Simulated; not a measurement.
# The potential step between two gates: honeycomb GaAs bilayer, AB

Two oppositely charged gates put a neutral stack in a displacement field D. The voltage between them is D/ε₀ times an electrical distance, shorter than the real one because the stack screens.

**Method.** Plane waves with PAW datasets (the program's set soft_2), PBE-D3(BJ); isolated slab, charged sheets 5 Å from the outer atoms behind model barriers, atoms held. Voltages count from the uncharged case.

```tsv
run	D/ε₀ (V/nm)	step in an electron's potential, upper less lower gate (eV)
run 1	−1.810	−1.402
run 2	0.000	0.000
run 3	0.905	0.703
run 4	1.810	1.406
run 5	2.714	2.111
run 6	3.619	?
```

**Question.** What value belongs in the row marked “?”, and how far can the other rows tell?

A least-squares line through the 5 rows shown has slope 0.7764 and intercept 0.0016; no row lies more than 0.002 eV off it. The size of the slope, 0.776 nm, is the electrical distance; the sheets are 1.423 nm apart, and screening reaches beyond the outer atoms. At 3.619 it gives 0.7764 × 3.619 + 0.0016 = 2.811 eV, beyond the rows fitted. Rounding and scatter of the rows alone allow about ±0.003 eV there.

The run itself gives 2.816 eV: a miss of +0.005 eV, or 0.2 % of the value. Screening stays linear to within 1 % over this range.

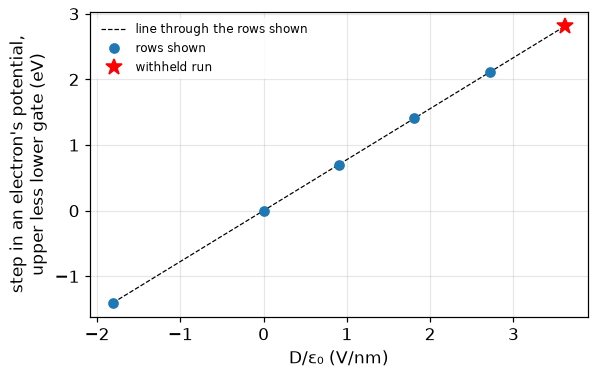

The fit and the withheld run.

**Limits.** The gates are model sheets, not atoms.

Wall times in the study that this comes from, which may hold more runs than are used here (PBE-D3(BJ), GaAs, 4 atoms, cutoff 420 eV), all on 4 threads of Arm Neoverse V1, shared host:

| run | k-mesh | runs | wall time |
| --- | --- | --- | --- |
| cell relaxation | 12×12×1 | 1 | 74 s |
| SCF, bands and DOS | 42×42×1 | 3 | 2.2 to 2.4 min each |
| SCF and bands | 42×42×1 | 3 | 2.2 to 2.5 min each |

[Logs are printed without paths, hosts, clocks, repeated set-up lines and the standing remarks that a program may print on its own settings, such as how far it seeks lower states.]
